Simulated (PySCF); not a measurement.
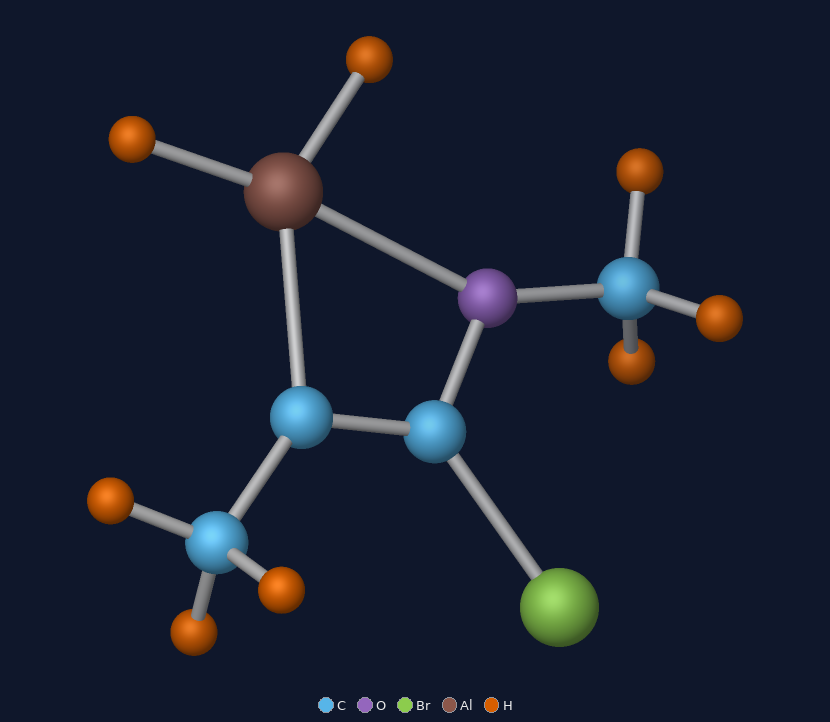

The geometry was computed by an optimisation with GFN2-xTB. No frequency run is at hand to confirm it as a minimum. Method: B3LYP/pcJ-1 (pcSseg-1 on Br), gas phase (PySCF 2.14.0).

What does the calculation give?

The species is C₄H₈AlBrO.
- dipole moment: 2.61 D

The geometry is semi-empirical. Around Al, Br such bond lengths and angles can be off by a tenth of an ångström or more and by several degrees, and values that hang on the shape move with them.

Run time: the PySCF run behind this (15 atoms in its input) took 2.4 min of wall time on one thread of Arm Neoverse N1, with a peak memory of 1.2 GiB. The host was shared, so the time is rough.
